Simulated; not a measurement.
## Electronic structure of H$_{4}$O$_{2}$Si···NH$_{3}$ in real space

```xyz
11

Si   -0.1373   -1.0294    0.1415
O     1.4323   -0.5284   -0.3877
H     0.0380   -2.4565    0.6119
H    -1.1135   -0.9544   -0.9758
O    -0.8006   -0.1134    1.3797
H     0.7075    1.5961   -0.7148
N    -0.2459    1.9620   -0.7654
H     2.0972   -1.1954   -0.1321
H    -0.5490   -0.4274    2.2683
H    -0.7143    1.4632   -1.5279
H    -0.7144    1.6836    0.1025
```

Not at a stationary point (largest force 1.2 eV/Å).

Computed with RKS PBE-D4/6-31G* in the program.

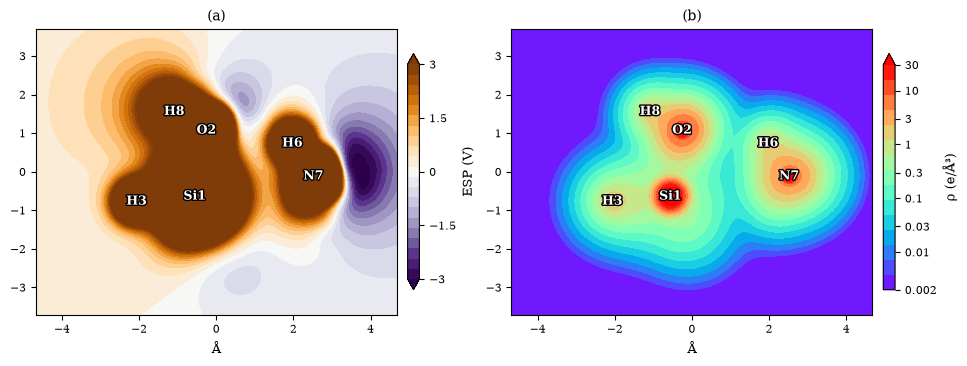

Figure 1. (a) electrostatic potential; (b) total electron density on the plane of atoms O2, Si1 and H3.

Read the bonding off the picture.

The section cuts through Si, O, H and N sites. Si1···N7 (3.13 Å): the density falls to about 0.08 e/Å³ on the way. O–H (0.98 Å): ρ at the midpoint is about 3.5 e/Å³. Si–O (1.73 Å): ρ at the midpoint is about 0.97 e/Å³. N–H (1.02 Å): the density is about 2.8 e/Å³ at the midpoint. Si–H (1.51 Å): ρ is about 0.77 e/Å³ halfway. Outside the dense part of the complex the potential is most negative (−3.2 V) near N7.

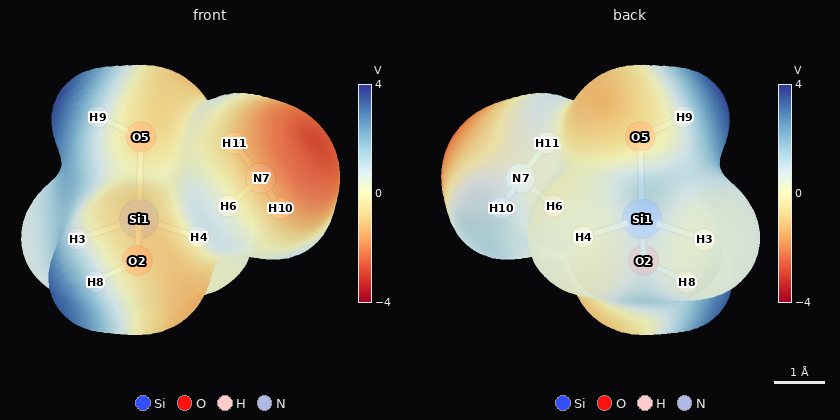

Figure 2. The electrostatic potential painted on the density surface at 0.004 e/bohr³, seen from the front and from behind; the colour scale runs from red (negative) to blue (positive).

Which sites attract a positive test charge, and which a negative one?

A positive charge is drawn to the negative regions and a negative charge to the positive ones. The most negative region (about −2.8 V) lies over N7, the most positive (about +3.6 V) over H9. N7 is a likely acceptor of a hydrogen bond.

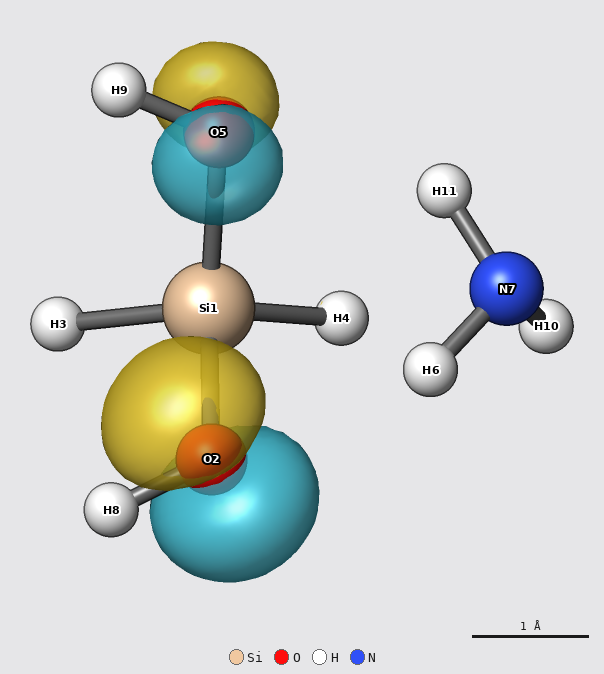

Figure 3. The HOMO−1 at ±0.2 Å⁻³ᐟ² (yellow and cyan are the two phases), seen at a tilt.

Describe this orbital and give its energy.

It lies mainly on O2 (about 60 %) and O5 (about 20 %). Its energy is −7.27 eV.

Timing: the PBE-D4/6-31G* relaxation behind this (11 atoms in its input) needed 16 s of wall time on 2 threads of Intel Xeon Platinum 8488C (Sapphire Rapids), with a peak memory of 0.14 GiB. Launch command: `dft run input.yaml --threads 2 --pin off --max-ram 3072MiB --backend cpu --events-out ev --progress --plain --runs-dir out`. The host was shared with other jobs. The program was a development build.
